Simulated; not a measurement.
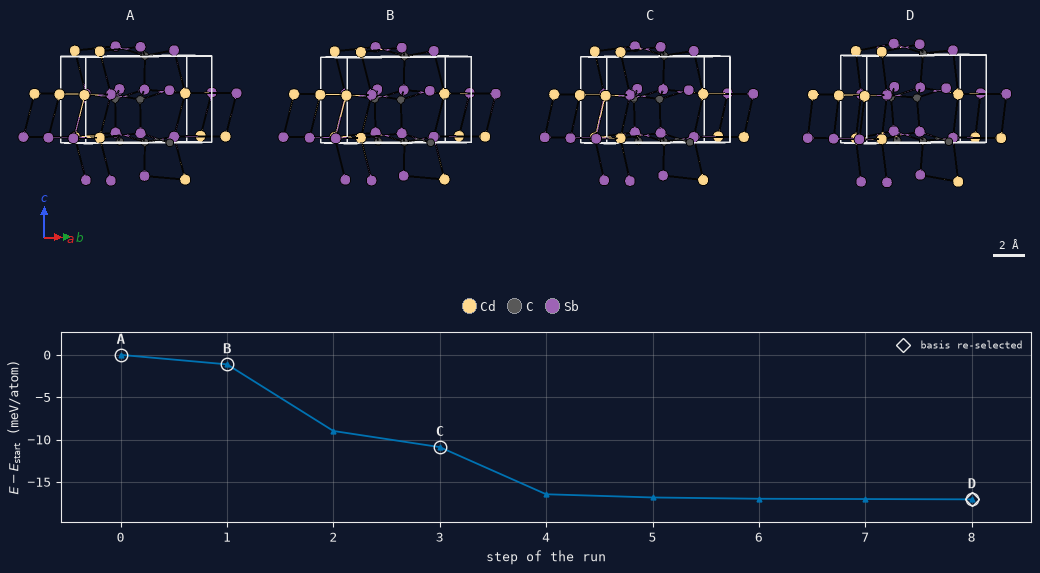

Frames of a relaxation of crystalline CdSb₂C (a generated structure, set up in Pmn2_1), marked on the history of the run. Style: ball-and-stick. Shown: the cell of the calculation, from a free direction.

These are results of DFT, r2SCAN+rVV10, plane waves, PAW, not measurements.

The input:
```yaml
crystal:
  lattice:
    - [3.224478396, 0.0, 0.0]
    - [0.0, 9.6545686568, 0.0]
    - [0.0, 0.0, 5.7019145832]
  atoms:
    - { symbol: Cd, position: [0.0, 0.110630437, 0.0664429499] }
    - { symbol: C, position: [0.5, 0.5683744164, 0.0041634669] }
    - { symbol: Cd, position: [0.5, 0.889369563, 0.5664429499] }
    - { symbol: C, position: [0.0, 0.4316255836, 0.5041634669] }
    - { symbol: Sb, position: [0.0, 0.1990478626, 0.5665022544] }
    - { symbol: Sb, position: [0.5, 0.5654667833, 0.6128913288] }
    - { symbol: Sb, position: [0.5, 0.8009521374, 0.0665022544] }
    - { symbol: Sb, position: [0.0, 0.4345332167, 0.1128913288] }
kpoints:
  mp_grid: { grid: [8, 4, 4] }
hamiltonian:
  xc: r2scan
  dispersion: rvv10
scf:
  occupations: { method: fermi_dirac, width: 0.03 }
relax:
  f_tol: 0.01
  cell: {}
  max_steps: 120
```

Run as
```bash
dft run input.yaml --threads 4 --pin off --max-ram 4608MiB --backend cpu --events-out ev --progress --plain --runs-dir out
```

### Describe the path.

The largest moves relative to the cell, 0.28 Å, are those of Sb5 and Sb7. Sb7 goes along [0 2 −1]. Largest moves by element: Sb 0.28 Å, Cd 0.17 Å, C 0.13 Å. The drawn cell changes as follows: a 3.224 → 3.336 Å (+3.5 %), b 9.655 → 9.167 Å (−5.1 %), c 5.702 → 5.773 Å (+1.2 %); the volume changes by −0.5 %. Some distances before and after: Cd1–Sb7 3.397 → 3.176 Å, Cd1–Sb8 3.138 → 2.955 Å, Cd1–Sb5 2.976 → 2.884 Å, C2–Sb7 2.273 → 2.308 Å. Among the angles between lasting bonds that change: Cd3–Sb7–Cd3 146.7° → 164.0°, Sb5–Cd1–Sb5 146.7° → 164.0°, Sb5–Cd1–Sb8 78.2° → 91.2°. The space group stays Pmn2_1 (No. 31). After 7 accepted moves (8 points after the start) the energy has fallen by 17.0 meV per atom. The largest force component goes from 0.13 to 0.0088 eV/Å. Pressure: 0.74 GPa at the start and 0.00 GPa at the end. The SCF was repeated once at an unchanged geometry on a basis and grid sized afresh for the cell, which shifted the energy by less than 0.05 meV per atom at most. The run took 2.4 min on 4 threads of Intel(R) Xeon(R) Platinum 8488C (Sapphire Rapids) (shared host), peak memory 1.3 GiB. From step 0 to 1: Sb atoms move most (0.05 Å), volume +2.9 %, energy −1.1 meV per atom. From step 1 to 3: Sb atoms move most (0.08 Å), volume −2.1 %, energy −9.8 meV per atom. From step 3 to 8: Sb atoms move most (0.19 Å), volume −1.3 %, energy −6.2 meV per atom.

```csv
step,"E − E(0), meV/atom","largest force component, eV/Å","pressure, GPa","volume, Å³/atom",note
0,0.00,0.1291,0.74,22.188,
1,-1.12,0.4890,-0.46,22.840,
2,-8.98,0.1399,-0.24,22.495,
3,-10.88,0.1341,0.05,22.349,
4,-16.45,0.1458,0.22,21.954,
5,-16.83,0.0727,0.00,22.054,
6,-16.98,0.0229,-0.03,22.074,
7,-17.01,0.0088,-0.01,22.066,
8,-17.05,0.0088,0.00,22.066,"same geometry, new basis"
```
